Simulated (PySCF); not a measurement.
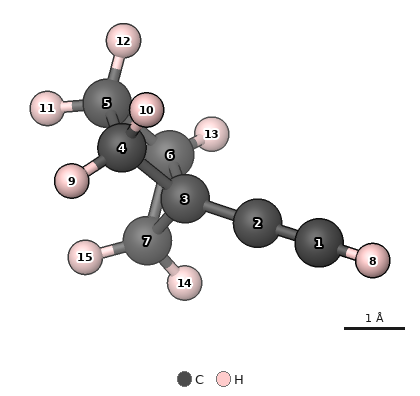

The structure (ball-and-stick view, seen at a tilt; atoms are numbered from 1 in the order of the input).

# Run report: C7H8, excited-state calculation

C7H8, computed with TDDFT KT2/def2-SVP, vertical, gas phase, core orbitals frozen in the response (PySCF 2.14.0).

The geometry comes from this level: GFN2-xTB. It belongs to a series of runs on one base structure; here: KT2/def2-SVP; 1 states; aux def2-universal-jkfit.

**The input**
```
{"job": {"kind": "uv", "xc": "KT2", "basis": "def2-SVP", "nstates": 1, "ntriplets": 0, "tda": false, "scf": {"aux": "def2-universal-jkfit"}}, "charge": 0, "multiplicity": 1}
C      2.610722    -1.345126    -0.701112
C      1.552806    -0.891992    -0.362785
C      0.314997    -0.334719     0.034819
C      0.162260     0.841725     1.003010
C     -0.999253     1.379890     0.142699
C     -0.838589     0.197963    -0.802315
C     -0.991831    -1.077733    -0.040311
H      3.533787    -1.748759    -0.990984
H     -0.088113     0.560219     2.025792
H      1.030225     1.497221     1.014426
H     -1.967239     1.443461     0.640771
H     -0.776043     2.337123    -0.323203
H     -0.933744     0.248419    -1.874589
H     -0.984775    -1.989291    -0.620209
H     -1.629623    -1.110412     0.832078
```

The first line tells a small driver script what to run in PySCF; the rest is the geometry in Å.

Hardware: 1 CPU thread, shared host.

Run as:
```bash
OMP_NUM_THREADS=1 python <driver script> task.json out
```

**Output**
```
final grid: 121432 points
cycle   1  E = -276.0232590723  dE =  9.572e-01  |g| = 4.936e-01  |ddm| = 4.775e+00
cycle   2  E = -275.9809406870  dE =  4.232e-02  |g| = 6.394e-01  |ddm| = 1.697e+00
cycle   3  E = -276.0925359714  dE = -1.116e-01  |g| = 1.338e-01  |ddm| = 1.092e+00
cycle   4  E = -276.0958625586  dE = -3.327e-03  |g| = 7.448e-02  |ddm| = 2.372e-01
cycle   5  E = -276.0972696705  dE = -1.407e-03  |g| = 2.128e-02  |ddm| = 8.368e-02
cycle   6  E = -276.0973852133  dE = -1.155e-04  |g| = 3.804e-03  |ddm| = 3.110e-02
cycle   7  E = -276.0973887428  dE = -3.529e-06  |g| = 1.728e-03  |ddm| = 7.801e-03
cycle   8  E = -276.0973895070  dE = -7.643e-07  |g| = 2.059e-04  |ddm| = 2.340e-03
cycle   9  E = -276.0973895183  dE = -1.122e-08  |g| = 5.150e-05  |ddm| = 4.444e-04
cycle  10  E = -276.0973895189  dE = -6.091e-10  |g| = 2.234e-05  |ddm| = 1.013e-04
converged SCF energy = -276.0973895189

Static polarisability (au): isotropic 70.469, principal 53.950 60.003 97.453

Singlet excitations
state   eV       nm        f      main configurations
  1   5.8974    210.2   0.00745   H->L 0.69, H->L+1 0.26
```

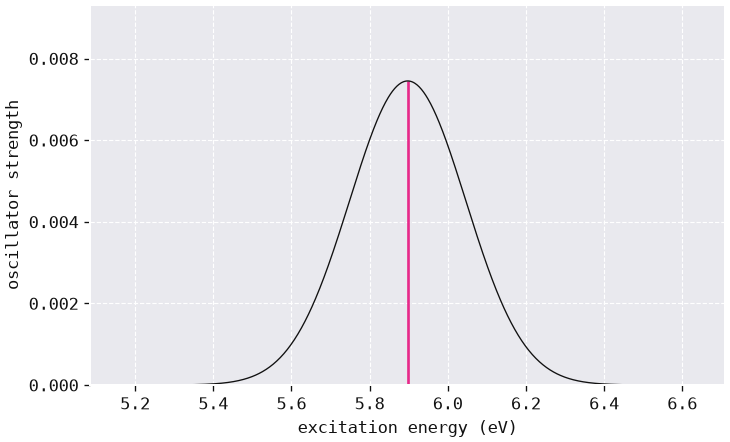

Computed excitations as sticks (degenerate states added up, dark ones marked on the axis), with a Gaussian envelope of 0.35 eV full width at half maximum, scaled to the tallest. Of the 1 states the lowest lies at 5.90 eV (f = 0.007); the strongest line is at 5.90 eV, or 210 nm (f = 0.007).

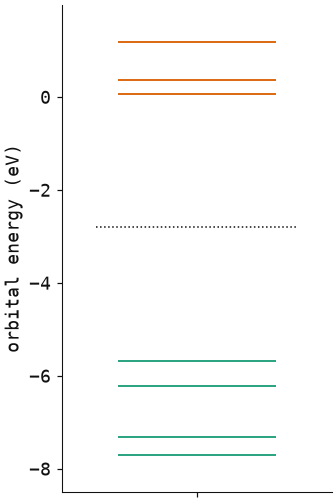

Orbital energies near the frontier; the dotted line parts filled from empty levels, and levels within 0.02 eV of each other stand side by side. Highest filled −5.67 eV, lowest empty 0.06 eV, 5.73 eV apart.

**Results in brief**

- outcome: converged
- total energy: −276.097390 hartree
- HOMO: −5.67 eV
- LUMO: 0.06 eV
- dipole moment: 0.85 D
- mean polarisability: 70.47 a.u.
- lowest excitation: 5.90 eV
- wall time: 24 s
- peak memory: 0.47 GiB

**Notes**

Settings chosen away from the usual ones: KT2/def2-SVP; 1 states; aux def2-universal-jkfit.

Hardware used: one thread of Arm Neoverse N1. The machine was shared with other jobs.
